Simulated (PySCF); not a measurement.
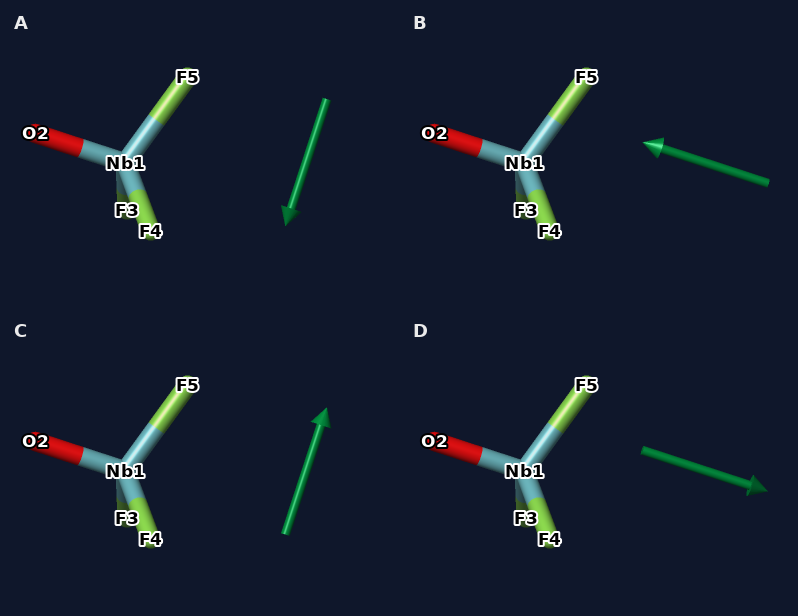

The same molecule four times, each with an arrow. Charge 0, singlet. The geometry was computed by an optimisation with PBE0/def2-SVP with core potentials. Level of theory: RKS-based PBE0, Nb def2-SVP with ECP28, O def2-SVP, F def2-SVP; scalar-relativistic core potentials; density fitting (PySCF 2.14.0).

### Which arrow points along the dipole moment, from the negative to the positive end?

D. The dipole moment is 1.26 D; it points from the side of O2 to the side of F3, F4, F5 (the outermost atoms at the two ends).

The search tried a few shapes and spins; others may lie lower.

The PySCF run behind this (5 atoms in its input) needed 23 s on 4 threads (processor not recorded).
